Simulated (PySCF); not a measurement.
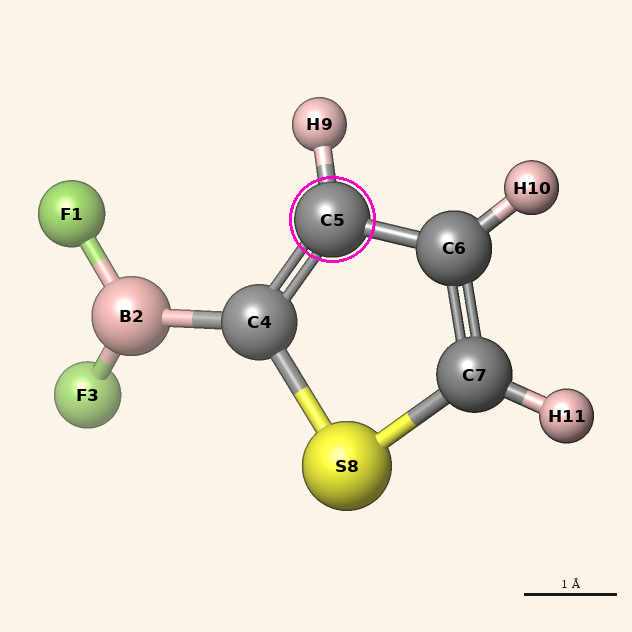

Orthographic view. Distant atoms are faded towards the background colour. Geometry: a frame of a GFN2-xTB molecular-dynamics simulation, not a minimum.

Which atoms are bonded to the circled atom?

Answer. The circled atom is C5; it is bonded to C4, C6, H9.

What is the shortest path along bonds from the circled atom to F3?

Answer. C5–C4–B2–F3, 3 bonds; through space the two are 3.79 Å apart.

Which atom is farthest from the viewer?

Answer. F3, 1.6 Å behind the mean position.

The PBE0/pcSseg-1 NMR shielding run behind this (11 atoms in its input) needed 40 s on one thread (processor not recorded).
